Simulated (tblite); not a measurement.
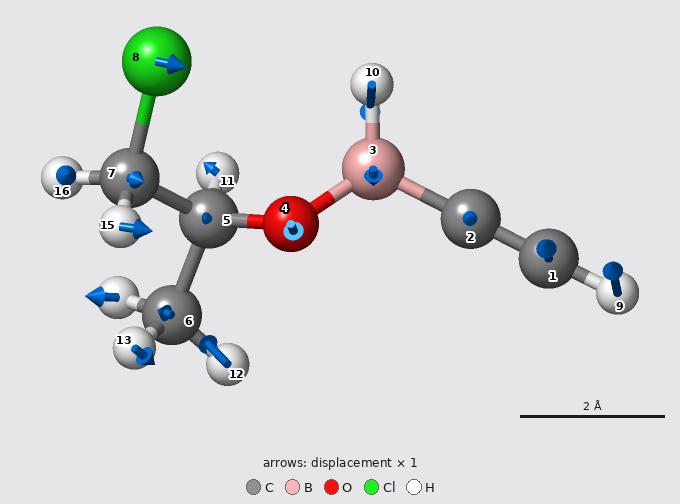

This is a relaxation of C₅H₈BClO. The starting structure is drawn; blue arrows show the displacements, at their true length. The two geometries are superimposed by the best rigid fit.

Style: ball-and-stick. Shown at a tilt.

Computed with GFN2-xTB geometry optimisation, gas phase (tblite). 

Which element moves most?

Hydrogen: up to 1.28 Å, against 0.62 Å for carbon.

What did the optimiser do to the structure, and how much energy did it gain?

The energy falls by 114.0 kJ/mol in 82 geometry steps. An H atom moves most after the best rigid fit: 1.28 Å. By element the largest moves are H 1.28 Å, C 0.62 Å, O 0.48 Å, Cl 0.46 Å, B 0.35 Å. Some distances before and after: B–O 1.459 → 1.333 Å, C–O 1.361 → 1.404 Å, C–H 1.112 → 1.086 Å, C–H 1.073 → 1.052 Å. Among the angles between lasting bonds that change: B–O–C 116.7° → 124.7°, O–B–H 116.4° → 122.5°, C–C–H 105.0° → 110.6°.

The GFN2-xTB geometry optimisation behind this (16 atoms in its input) took 2.9 s of wall time on one thread of Intel Xeon at 2.5 GHz, with a peak memory of 0.18 GiB. The host was shared, so the time is rough.
